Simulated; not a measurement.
## Molecular dynamics, with input and output: Ga₂SbN (part 1 of 2)

- system: Ga₂SbN (4 atoms in the cell)
- method: DFT, r2SCAN, plane waves, PAW, no spin polarisation

The structure was built on a prototype by a generator; it need not be a known phase. The geometry comes from this level: r2SCAN. It belongs to a series of runs on one base structure; here: nve at 100 K.

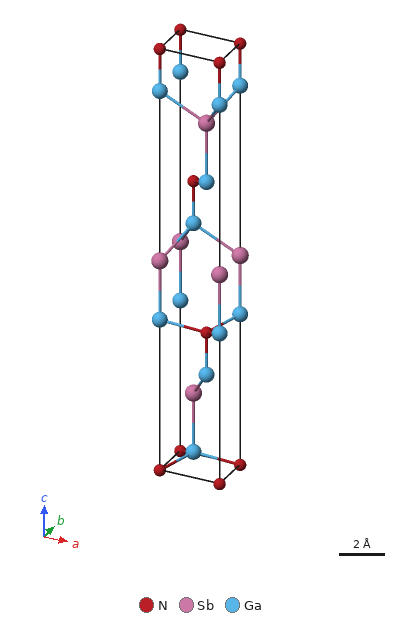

**Figure 1.** The structure as given in the input (ball-and-stick view of the cell 3 times as large as that of the calculation, set on its symmetry axes, seen slightly off an axis). An atom can appear more than once, as a periodic image. Near neighbours in the periodic cell (some may lie outside the picture): N has 4 Ga at 1.93 to 2.20 Å; Sb has 4 Ga at 2.54 to 2.70 Å; Ga has 3 N at 2.20 Å and 1 Sb at 2.70 Å; Ga has 1 N at 1.93 Å and 3 Sb at 2.54 Å.

### Key numbers

| quantity | value |
| --- | --- |
| outcome | finished |
| mean temperature over the second half | 46 K |
| trajectory | 30 steps, 60 fs |
| ensemble | nve |
| temperature in the input | 100 K |
| time step | 2.0 fs |
| space group of the start (tolerance 0.01 Å) | R3m (160) |
| electrons treated | 46 |
| potential energy (free energy of the electrons) (last step) | −14463.7199 eV |
| Fermi energy (last step) | 9.415 eV |
| largest force (length of the vector) (last step) | 0.435 eV/Å |
| hardware | 4 threads of Arm Neoverse V1, 112 GiB of memory available, shared host |
| wall time | 1.7 min (CPU time 6.5 min) |
| peak memory | 0.62 GiB |

### Notes

The k-point mesh is coarse for a cell of this size, so the results may not be converged. So short a trajectory is not equilibrated.

### Input
```yaml
crystal:
  lattice:
    - [1.8618282558, 1.0749270447, 6.4465825626]
    - [-1.8618282558, 1.0749270447, 6.4465825626]
    - [0.0, -2.1498540894, 6.4465825625]
  atoms:
    - { symbol: "N", position: [0.0012379443, 0.0012379443, 0.0012379443] }
    - { symbol: Sb, position: [0.5041039006, 0.5041039006, 0.5041039006] }
    - { symbol: Ga, position: [0.6436571886, 0.6436571886, 0.6436571886] }
    - { symbol: Ga, position: [0.1010009665, 0.1010009665, 0.1010009665] }
kpoints:
  mp_grid: { grid: [4, 4, 4] }
hamiltonian:
  xc: r2scan
scf:
  occupations: { method: fermi_dirac, width: 0.02 }
md:
  ensemble: nve
  temperature: 100
  timestep: 2.0
  n_steps: 30
  initial_velocities: maxwell_boltzmann
  seed: 3850
```

Command:
```bash
dft run input.yaml --threads 4 --pin off --max-ram 3686MiB --backend cpu --events-out ev --progress --plain --runs-dir out
```

### The program's output
```
Warning: md: disabling space-group detection — thermal motion breaks the input geometry's symmetry, so no spatial operation reduces the k-mesh or symmetrises the density; time reversal is kept, so that k and −k are solved as one point where they differ and the mesh holds both, and exact exchange and, on two spinor components, a DFT+U term hold to it where the run has them: on two components no moment then forms, and a state that bears one, which a typed moment (crystal.atoms[].spin; refused beside efield: under a hybrid functional) reaches, can lie lower, under hf by electronvolts; crystal.symmetry.detect: false (a key that needs symmetry detection or time reversal refuses this as the deck is read) with time_reversal: false beside it drops time reversal too
basis.fft_grid_basis auto: the FFT boxes are laid along the combinations [[1, 0, -1], [0, 1, -1], [0, 0, 1]] of the cell's own vectors, 3.724, 3.724 and 6.796 Å long. The dense box has 30×30×50 points. Along the cell's own vectors, as sized, it would have 50×50×50, 2.78 times as many. Of the 6 symmetry operations that the crystal satisfies within crystal.symmetry.tolerance (time reversal apart; of a slab, those that keep its plane) the dense box along the cell's own vectors carries 6, and the one as laid loses 4 of those. basis.fft_grid_basis: typed keeps the cell's own vectors: state it where this run's energies or levels are differenced outside the engine with another run's, or held beside a run that keeps those vectors.
Engine: dft, aarch64-unknown-linux-gnu
Pseudopotentials: kind: paw
Pseudopotential: N, paw, valence charge 5, recommended cutoff 500 eV (meta_gga), N.paw
Pseudopotential: Sb, paw, valence charge 15, recommended cutoff 500 eV (meta_gga), Sb.paw
Pseudopotential: Ga, paw, valence charge 13, recommended cutoff 500 eV (meta_gga), Ga.paw
Functional definition: r2SCAN
  parameter k0 = 0.174
  parameter k1 = 0.065
  parameter a1 = 4.9479
  exchange = r2scan_x(k0 = k0, k1 = k1, a1 = a1)
  correlation = r2scan_c
Crystal: 4 atoms, lattice volume = 77.410 Å³
Basis set: ecut = 500 eV, 1967 PW (Γ), FFT grids on a1−a3, a2−a3, a3, exchange–correlation on 120×120×200 points (64 copies of the dense FFT grid, shifted against one another)
Bands: 28, of which v1, the nominal top of the filled ones, is band 23 counted from 1 (22 counted from 0)
Symmetry: 1 space group operations
k-points: 36 of 64 (time reversal used)
Non-local potential: N, projectors of the file, l = 0: 2, l = 1: 2, l = 2: 1
Non-local potential: Sb, projectors of the file, l = 0: 2, l = 1: 2, l = 2: 2, l = 3: 2
Non-local potential: Ga, projectors of the file, l = 0: 2, l = 1: 2, l = 2: 3, l = 3: 1
PAW form: soft (Blöchl's): semilocal exchange-correlation on the pseudo side does not see the compensation charge
PAW frozen core: N, regenerated for the run's functional (the file was generated under x = pbe(κ = 0.804, μ = 0.2195149727645171), c = pbe(β = 0.06672455060314922))
PAW frozen core: Sb, regenerated for the run's functional (the file was generated under x = pbe(κ = 0.804, μ = 0.2195149727645171), c = pbe(β = 0.06672455060314922))
PAW frozen core: Ga, regenerated for the run's functional (the file was generated under x = pbe(κ = 0.804, μ = 0.2195149727645171), c = pbe(β = 0.06672455060314922))
PAW one-centre angular grid: N, 302 points (default); XC on 160 Gauss nodes
PAW one-centre angular grid: Sb, 590 points (default); XC on 160 Gauss nodes
PAW one-centre angular grid: Ga, 590 points (default); XC on 160 Gauss nodes
Initial density: superposition of atomic densities (neutral atoms: chi_scale 0, normalization atom), corrected by the library's trained network
Initial wavefunctions: pseudopotential atomic-orbital guess
Functional: x = r2scan, c = r2scan; τ floored in thin density (d = 2e-4 eV/Å³)
SCF iter   1: F=—  HF=-14463.704728 eV  |F-HF|=—  |Δ(HF+E_count)|=         —  Δρ=1.14e-2  dr2=7.89e-2  dr2_τ=3.00e-2  ethr=1.77e-3  ⟨swp⟩=6.3  Hψ=4879  notcnv=0
preconditioner: auto → LDOS  [metal: Δε(μ)=0.044 eV  Ē_g=15.284 eV  σ=0.020 eV  W_gap=0.48  n_scr=22 (ndim 8)  ℏωp=25.3 eV  f_vac=0.025  D(μ)=3.69/eV (n_scr^D=30)  β→1.0]
SCF iter   2: F=—  HF=-14463.761311 eV  |F-HF|=—  |Δ(HF+E_count)|=   5.66e-2  Δρ=6.72e-3  dr2=3.98e-2  dr2_τ=9.93e-4  ethr=1.72e-4  ⟨swp⟩=2.8  Hψ=2158  notcnv=0  defer=29
SCF iter   3: F=—  HF=-14463.735886 eV  |F-HF|=—  |Δ(HF+E_count)|=   2.54e-2  Δρ=2.65e-3  dr2=9.58e-3  dr2_τ=1.05e-4  ethr=8.65e-5  ⟨swp⟩=2.0  Hψ=1778  notcnv=0  defer=29
SCF iter   4: F=—  HF=-14463.735148 eV  |F-HF|=—  |Δ(HF+E_count)|=   7.38e-4  Δρ=6.70e-4  dr2=8.15e-4  dr2_τ=1.13e-5  ethr=2.08e-5  ⟨swp⟩=2.0  Hψ=1580  notcnv=0  defer=29
SCF iter   5: F=—  HF=-14463.735095 eV  |F-HF|=—  |Δ(HF+E_count)|=   5.31e-5  Δρ=2.63e-4  dr2=7.01e-5  dr2_τ=1.31e-6  ethr=1.77e-6  ⟨swp⟩=2.0  Hψ=1812  notcnv=0  defer=29
SCF iter   6: F=—  HF=-14463.735092 eV  |F-HF|=—  |Δ(HF+E_count)|=   2.35e-6  Δρ=1.51e-4  dr2=1.64e-5  dr2_τ=2.53e-7  ethr=1.52e-7  ⟨swp⟩=2.0  Hψ=1630  notcnv=0  defer=29
SCF iter   7: F=—  HF=-14463.735093 eV  |F-HF|=—  |Δ(HF+E_count)|=   7.93e-7  Δρ=8.24e-5  dr2=9.28e-6  dr2_τ=4.35e-8  ethr=3.57e-8  ⟨swp⟩=2.0  Hψ=1452  notcnv=0  defer=29
SCF iter   8: F=—  HF=-14463.735092 eV  |F-HF|=—  |Δ(HF+E_count)|=   1.43e-6  Δρ=5.43e-5  dr2=3.41e-6  dr2_τ=4.08e-8  ethr=2.02e-8  ⟨swp⟩=2.0  Hψ=1574  notcnv=0  defer=29
SCF iter   9: F=—  HF=-14463.735095 eV  |F-HF|=—  |Δ(HF+E_count)|=   3.39e-6  Δρ=2.59e-5  dr2=8.55e-7  dr2_τ=1.31e-8  ethr=7.42e-9  ⟨swp⟩=2.2  Hψ=1261  notcnv=0  defer=29
SCF iter  10: F=—  HF=-14463.735095 eV  |F-HF|=—  |Δ(HF+E_count)|=   1.68e-7  Δρ=1.11e-5  dr2=1.18e-7  dr2_τ=2.50e-9  ethr=1.86e-9  ⟨swp⟩=2.0  Hψ=1777  notcnv=0  defer=29
SCF iter  11: F=—  HF=-14463.735095 eV  |F-HF|=—  |Δ(HF+E_count)|=   3.35e-9  Δρ=2.61e-6  dr2=7.82e-9  dr2_τ=2.80e-10  ethr=2.56e-10  ⟨swp⟩=3.0  Hψ=1778  notcnv=0  defer=29
SCF iter  12: F=-14463.735095 eV  HF=-14463.735095 eV  |F-HF|=9.93e-10  |Δ(HF+E_count)|=  5.78e-10  Δρ=1.22e-6  dr2=1.12e-9  dr2_τ=1.64e-11  ethr=8.70e-12  ⟨swp⟩=5.0  Hψ=3670  notcnv=0
SCF 1 converged in 12 iterations: F = -14463.735095 eV  dr2 = 1.12e-9
  greatest PAW one-centre occupation: 0.995 electrons in one spin orbital (limit 2), on the Ga atom at site 2 (counted from 0), in its partial waves of l = 2
md step     0: t =     0.00 fs  T =   100.0 K  F+E_penalty+E_count = -14463.73509481 eV  E_kin = 0.038778 eV  conserved = -14463.69631681 eV  (12 SCF iters)
Initial density: handed on by an earlier stage of this run
Initial wavefunctions: those handed on with the density
iter 1 solved again at ethr=1.07e-6 eV; its pass at ethr=3.10e-3 eV (dr2=4.94e-4 eV) is discarded
SCF iter   1: F=—  HF=-14463.734993 eV  |F-HF|=—  |Δ(HF+E_count)|=         —  Δρ=7.54e-4  dr2=6.09e-4  dr2_τ=6.45e-4  ethr=1.07e-6  ⟨swp⟩=2.0  Hψ=5007  notcnv=0
automatic band count: iteration 1 solves 27 bands in place of 28: the levels show a gap, and the empty bands left out lie too high to hold charge; the band table lists the bands solved (type scf.n_extra_bands for more)
preconditioner: auto → LDOS  [insulator: Δε(μ)=0.228 eV  Ē_g=14.612 eV  σ=0.020 eV  W_gap=0.55  n_scr=22 (ndim 8)  ℏωp=25.3 eV  f_vac=0.027  D(μ)=5.59/eV (n_scr^D=60)  ε∞_Penn≈4.0  β→1.0]
SCF iter   2: F=—  HF=-14463.735342 eV  |F-HF|=—  |Δ(HF+E_count)|=   3.49e-4  Δρ=4.30e-4  dr2=1.86e-4  dr2_τ=4.75e-6  ethr=1.07e-6  ⟨swp⟩=2.0  Hψ=1765  notcnv=0
SCF iter   3: F=—  HF=-14463.735305 eV  |F-HF|=—  |Δ(HF+E_count)|=   3.70e-5  Δρ=1.43e-4  dr2=4.81e-5  dr2_τ=3.26e-7  ethr=4.03e-7  ⟨swp⟩=2.0  Hψ=1558  notcnv=0
SCF iter   4: F=—  HF=-14463.735307 eV  |F-HF|=—  |Δ(HF+E_count)|=   2.15e-6  Δρ=1.01e-4  dr2=9.06e-6  dr2_τ=1.64e-7  ethr=1.04e-7  ⟨swp⟩=2.9  Hψ=1873  notcnv=0
SCF iter   5: F=—  HF=-14463.735304 eV  |F-HF|=—  |Δ(HF+E_count)|=   2.73e-6  Δρ=4.14e-5  dr2=1.86e-6  dr2_τ=1.26e-8  ethr=1.97e-8  ⟨swp⟩=2.0  Hψ=1781  notcnv=0
SCF iter   6: F=—  HF=-14463.735307 eV  |F-HF|=—  |Δ(HF+E_count)|=   2.88e-6  Δρ=1.93e-5  dr2=6.49e-7  dr2_τ=4.65e-9  ethr=4.05e-9  ⟨swp⟩=2.0  Hψ=1384  notcnv=0
SCF iter   7: F=—  HF=-14463.735307 eV  |F-HF|=—  |Δ(HF+E_count)|=   7.54e-8  Δρ=1.06e-5  dr2=1.67e-7  dr2_τ=1.72e-9  ethr=1.41e-9  ⟨swp⟩=2.0  Hψ=1407  notcnv=0
SCF iter   8: F=—  HF=-14463.735307 eV  |F-HF|=—  |Δ(HF+E_count)|=  6.98e-10  Δρ=5.59e-6  dr2=5.54e-8  dr2_τ=4.17e-10  ethr=3.63e-10  ⟨swp⟩=2.6  Hψ=1807  notcnv=0
SCF iter   9: F=—  HF=-14463.735307 eV  |F-HF|=—  |Δ(HF+E_count)|=   5.69e-9  Δρ=1.85e-6  dr2=4.06e-9  dr2_τ=7.45e-11  ethr=1.20e-10  ⟨swp⟩=2.2  Hψ=1338  notcnv=0
SCF iter  10: F=-14463.735307 eV  HF=-14463.735307 eV  |F-HF|=1.36e-10  |Δ(HF+E_count)|=  1.53e-10  Δρ=5.92e-7  dr2=3.53e-10  dr2_τ=7.74e-12  ethr=8.70e-12  ⟨swp⟩=4.8  Hψ=3442  notcnv=0
SCF 2 converged in 10 iterations: F = -14463.735307 eV  dr2 = 3.53e-10
md step     1: t =     2.00 fs  T =   100.5 K  F+E_penalty+E_count = -14463.73530689 eV  E_kin = 0.038991 eV  conserved = -14463.69631619 eV  (10 SCF iters)
[... from here on the SCF iterations and repeated set-up lines of each step are left out, up to the last step ...]
SCF 3 converged in 9 iterations: F = -14463.735170 eV  dr2 = 3.81e-9
md step     2: t =     4.00 fs  T =   100.2 K  F+E_penalty+E_count = -14463.73516994 eV  E_kin = 0.038856 eV  conserved = -14463.69631402 eV  (9 SCF iters)
SCF 4 converged in 9 iterations: F = -14463.734720 eV  dr2 = 3.42e-9
md step     3: t =     6.00 fs  T =    99.1 K  F+E_penalty+E_count = -14463.73472038 eV  E_kin = 0.038410 eV  conserved = -14463.69631065 eV  (9 SCF iters)
SCF 5 converged in 9 iterations: F = -14463.734013 eV  dr2 = 2.81e-9
md step     4: t =     8.00 fs  T =    97.2 K  F+E_penalty+E_count = -14463.73401328 eV  E_kin = 0.037707 eV  conserved = -14463.69630671 eV  (9 SCF iters)
SCF 6 converged in 3 iterations: F = -14463.733113 eV  dr2 = 1.46e-9
md step     5: t =    10.00 fs  T =    94.9 K  F+E_penalty+E_count = -14463.73311268 eV  E_kin = 0.036810 eV  conserved = -14463.69630297 eV  (3 SCF iters)
SCF 7 converged in 3 iterations: F = -14463.732080 eV  dr2 = 2.90e-9
md step     6: t =    12.00 fs  T =    92.3 K  F+E_penalty+E_count = -14463.73208022 eV  E_kin = 0.035780 eV  conserved = -14463.69630004 eV  (3 SCF iters)
SCF 8 converged in 2 iterations: F = -14463.730965 eV  dr2 = 3.28e-9
md step     7: t =    14.00 fs  T =    89.4 K  F+E_penalty+E_count = -14463.73096458 eV  E_kin = 0.034666 eV  conserved = -14463.69629841 eV  (2 SCF iters)
SCF 9 converged in 3 iterations: F = -14463.729794 eV  dr2 = 2.45e-9
md step     8: t =    16.00 fs  T =    86.4 K  F+E_penalty+E_count = -14463.72979411 eV  E_kin = 0.033496 eV  conserved = -14463.69629820 eV  (3 SCF iters)
SCF 10 converged in 3 iterations: F = -14463.728574 eV  dr2 = 1.50e-9
md step     9: t =    18.00 fs  T =    83.2 K  F+E_penalty+E_count = -14463.72857444 eV  E_kin = 0.032275 eV  conserved = -14463.69629916 eV  (3 SCF iters)
SCF 11 converged in 8 iterations: F = -14463.727292 eV  dr2 = 3.17e-9
md step    10: t =    20.00 fs  T =    79.9 K  F+E_penalty+E_count = -14463.72729179 eV  E_kin = 0.030991 eV  conserved = -14463.69630082 eV  (8 SCF iters)
SCF 12 converged in 3 iterations: F = -14463.725921 eV  dr2 = 2.03e-9
md step    11: t =    22.00 fs  T =    76.4 K  F+E_penalty+E_count = -14463.72592106 eV  E_kin = 0.029619 eV  conserved = -14463.69630244 eV  (3 SCF iters)
SCF 13 converged in 3 iterations: F = -14463.724437 eV  dr2 = 2.01e-9
md step    12: t =    24.00 fs  T =    72.6 K  F+E_penalty+E_count = -14463.72443687 eV  E_kin = 0.028134 eV  conserved = -14463.69630336 eV  (3 SCF iters)
SCF 14 converged in 2 iterations: F = -14463.722825 eV  dr2 = 2.30e-9
md step    13: t =    26.00 fs  T =    68.4 K  F+E_penalty+E_count = -14463.72282503 eV  E_kin = 0.026522 eV  conserved = -14463.69630299 eV  (2 SCF iters)
SCF 15 converged in 3 iterations: F = -14463.721092 eV  dr2 = 3.92e-10
md step    14: t =    28.00 fs  T =    63.9 K  F+E_penalty+E_count = -14463.72109175 eV  E_kin = 0.024791 eV  conserved = -14463.69630095 eV  (3 SCF iters)
SCF 16 converged in 3 iterations: F = -14463.719269 eV  dr2 = 1.16e-9
md step    15: t =    30.00 fs  T =    59.2 K  F+E_penalty+E_count = -14463.71926887 eV  E_kin = 0.022972 eV  conserved = -14463.69629730 eV  (3 SCF iters)
SCF 17 converged in 2 iterations: F = -14463.717414 eV  dr2 = 3.84e-9
md step    16: t =    32.00 fs  T =    54.5 K  F+E_penalty+E_count = -14463.71741411 eV  E_kin = 0.021122 eV  conserved = -14463.69629234 eV  (2 SCF iters)
SCF 18 converged in 3 iterations: F = -14463.715607 eV  dr2 = 3.36e-10
md step    17: t =    34.00 fs  T =    49.8 K  F+E_penalty+E_count = -14463.71560651 eV  E_kin = 0.019320 eV  conserved = -14463.69628657 eV  (3 SCF iters)
SCF 19 converged in 3 iterations: F = -14463.713938 eV  dr2 = 9.36e-10
md step    18: t =    36.00 fs  T =    45.5 K  F+E_penalty+E_count = -14463.71393813 eV  E_kin = 0.017657 eV  conserved = -14463.69628063 eV  (3 SCF iters)
SCF 20 converged in 3 iterations: F = -14463.712503 eV  dr2 = 2.27e-10
md step    19: t =    38.00 fs  T =    41.8 K  F+E_penalty+E_count = -14463.71250349 eV  E_kin = 0.016228 eV  conserved = -14463.69627524 eV  (3 SCF iters)
SCF 21 converged in 6 iterations: F = -14463.711389 eV  dr2 = 1.87e-9
md step    20: t =    40.00 fs  T =    39.0 K  F+E_penalty+E_count = -14463.71138855 eV  E_kin = 0.015118 eV  conserved = -14463.69627097 eV  (6 SCF iters)
SCF 22 converged in 3 iterations: F = -14463.710661 eV  dr2 = 1.15e-9
md step    21: t =    42.00 fs  T =    37.1 K  F+E_penalty+E_count = -14463.71066088 eV  E_kin = 0.014393 eV  conserved = -14463.69626834 eV  (3 SCF iters)
SCF 23 converged in 2 iterations: F = -14463.710362 eV  dr2 = 2.15e-9
md step    22: t =    44.00 fs  T =    36.3 K  F+E_penalty+E_count = -14463.71036222 eV  E_kin = 0.014095 eV  conserved = -14463.69626760 eV  (2 SCF iters)
SCF 24 converged in 3 iterations: F = -14463.710504 eV  dr2 = 3.41e-10
md step    23: t =    46.00 fs  T =    36.7 K  F+E_penalty+E_count = -14463.71050447 eV  E_kin = 0.014236 eV  conserved = -14463.69626875 eV  (3 SCF iters)
SCF 25 converged in 3 iterations: F = -14463.711069 eV  dr2 = 8.01e-10
md step    24: t =    48.00 fs  T =    38.2 K  F+E_penalty+E_count = -14463.71106936 eV  E_kin = 0.014798 eV  conserved = -14463.69627162 eV  (3 SCF iters)
SCF 26 converged in 2 iterations: F = -14463.712012 eV  dr2 = 1.60e-9
md step    25: t =    50.00 fs  T =    40.6 K  F+E_penalty+E_count = -14463.71201176 eV  E_kin = 0.015736 eV  conserved = -14463.69627581 eV  (2 SCF iters)
SCF 27 converged in 3 iterations: F = -14463.713266 eV  dr2 = 5.46e-10
md step    26: t =    52.00 fs  T =    43.8 K  F+E_penalty+E_count = -14463.71326602 eV  E_kin = 0.016985 eV  conserved = -14463.69628079 eV  (3 SCF iters)
SCF 28 converged in 3 iterations: F = -14463.714755 eV  dr2 = 5.22e-10
md step    27: t =    54.00 fs  T =    47.6 K  F+E_penalty+E_count = -14463.71475469 eV  E_kin = 0.018469 eV  conserved = -14463.69628592 eV  (3 SCF iters)
SCF 29 converged in 2 iterations: F = -14463.716398 eV  dr2 = 2.89e-9
md step    28: t =    56.00 fs  T =    51.9 K  F+E_penalty+E_count = -14463.71639845 eV  E_kin = 0.020108 eV  conserved = -14463.69629057 eV  (2 SCF iters)
SCF 30 converged in 3 iterations: F = -14463.718126 eV  dr2 = 3.36e-10
md step    29: t =    58.00 fs  T =    56.3 K  F+E_penalty+E_count = -14463.71812634 eV  E_kin = 0.021832 eV  conserved = -14463.69629415 eV  (3 SCF iters)
iter 1 solved again at ethr=1.92e-7 eV; its pass at ethr=3.10e-3 eV (dr2=8.82e-5 eV) is discarded
SCF iter   1: F=—  HF=-14463.719743 eV  |F-HF|=—  |Δ(HF+E_count)|=         —  Δρ=5.07e-4  dr2=1.23e-4  dr2_τ=1.04e-3  ethr=1.92e-7  ⟨swp⟩=3.0  Hψ=5470  notcnv=0
preconditioner: auto → LDOS  [metal: Δε(μ)=0.046 eV  Ē_g=15.113 eV  σ=0.020 eV  W_gap=0.47  n_scr=22 (ndim 8)  ℏωp=25.3 eV  f_vac=0.023  D(μ)=2.13/eV (n_scr^D=16)  β→1.0]
SCF iter   2: F=—  HF=-14463.719887 eV  |F-HF|=—  |Δ(HF+E_count)|=   1.44e-4  Δρ=1.55e-4  dr2=2.10e-5  dr2_τ=1.44e-6  ethr=1.92e-7  ⟨swp⟩=2.0  Hψ=1757  notcnv=0
SCF iter   3: F=—  HF=-14463.719882 eV  |F-HF|=—  |Δ(HF+E_count)|=   5.18e-6  Δρ=4.56e-5  dr2=1.46e-6  dr2_τ=9.31e-8  ethr=4.56e-8  ⟨swp⟩=2.0  Hψ=1838  notcnv=0
SCF iter   4: F=—  HF=-14463.719885 eV  |F-HF|=—  |Δ(HF+E_count)|=   2.36e-6  Δρ=1.11e-5  dr2=8.41e-8  dr2_τ=6.85e-9  ethr=3.17e-9  ⟨swp⟩=2.0  Hψ=1839  notcnv=0
SCF iter   5: F=—  HF=-14463.719885 eV  |F-HF|=—  |Δ(HF+E_count)|=   1.43e-8  Δρ=3.61e-6  dr2=9.15e-9  dr2_τ=8.73e-10  ethr=1.83e-10  ⟨swp⟩=2.0  Hψ=1838  notcnv=0
SCF iter   6: F=-14463.719885 eV  HF=-14463.719885 eV  |F-HF|=2.73e-10  |Δ(HF+E_count)|=   4.31e-9  Δρ=1.39e-6  dr2=1.60e-9  dr2_τ=3.24e-11  ethr=8.70e-12  ⟨swp⟩=5.0  Hψ=3637  notcnv=0
SCF 31 converged in 6 iterations: F = -14463.719885 eV  dr2 = 1.60e-9
md step    30: t =    60.00 fs  T =    60.8 K  F+E_penalty+E_count = -14463.71988465 eV  E_kin = 0.023588 eV  conserved = -14463.69629623 eV  (6 SCF iters)
iter 1 solved again at ethr=3.47e-12 eV; its pass at ethr=3.10e-3 eV (dr2=1.60e-9 eV) is discarded
SCF iter   1: F=—  HF=-14463.719885 eV  |F-HF|=—  |Δ(HF+E_count)|=         —  Δρ=1.39e-6  dr2=1.60e-9  dr2_τ=3.24e-11  ethr=3.47e-12  ⟨swp⟩=1.8  Hψ=4210  notcnv=0
preconditioner: auto → LDOS  [metal: Δε(μ)=0.048 eV  Ē_g=15.113 eV  σ=0.020 eV  W_gap=0.48  n_scr=22 (ndim 8)  ℏωp=25.3 eV  f_vac=0.023  D(μ)=2.13/eV (n_scr^D=16)  β→1.0]
SCF iter   2: F=-14463.719885 eV  HF=-14463.719885 eV  |F-HF|=1.43e-9  |Δ(HF+E_count)|=   1.14e-9  Δρ=1.14e-6  dr2=8.37e-10  dr2_τ=1.91e-11  ethr=3.47e-12  ⟨swp⟩=4.4  Hψ=3482  notcnv=0
SCF 32 converged in 2 iterations: F = -14463.719885 eV  dr2 = 8.37e-10
```
